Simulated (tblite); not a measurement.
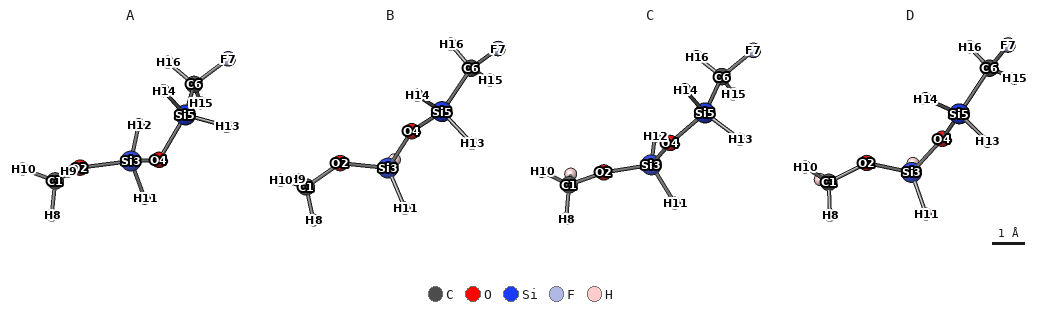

4 geometries from one relaxation of C$_{2}$H$_{9}$FO$_{2}$Si$_{2}$, in shuffled order. The picture is a ball-and-stick view, seen from a free direction.

Computed with GFN2-xTB geometry optimisation, gas phase (tblite 0.8.0). 

**Put them in the order of the run, from the start to the converged end.**

A, C, B, D. They are steps 0, 41, 96, 165, at +22.7 kcal/mol, +1.62 kcal/mol, +0.53 kcal/mol relative to the last. After 165 geometry steps the energy has fallen by 22.7 kcal/mol. The largest move after the best rigid fit is that of H12, 1.79 Å. By element the largest moves are H 1.79 Å, O 1.56 Å, F 1.24 Å, C 0.83 Å, Si 0.75 Å. Some distances before and after: O2–Si3 1.704 → 1.615 Å, O4–Si5 1.697 → 1.618 Å, Si3–O4 1.686 → 1.617 Å, Si5–C6 1.857 → 1.915 Å. Bond angles that change, for instance: Si3–O4–Si5 114.7° → 151.2°, C1–O2–Si3 115.0° → 129.0°, O4–Si5–C6 113.5° → 103.8°. Groups turn about Si3–O4 by about 160°, O4–Si5 by about 145°, C1–O2 by about 30°.

The GFN2-xTB geometry optimisation behind this (16 atoms in its input) needed 2 s of wall time on one thread of Arm Neoverse N1, with a peak memory of 0.18 GiB. The host was shared, so the time is rough.
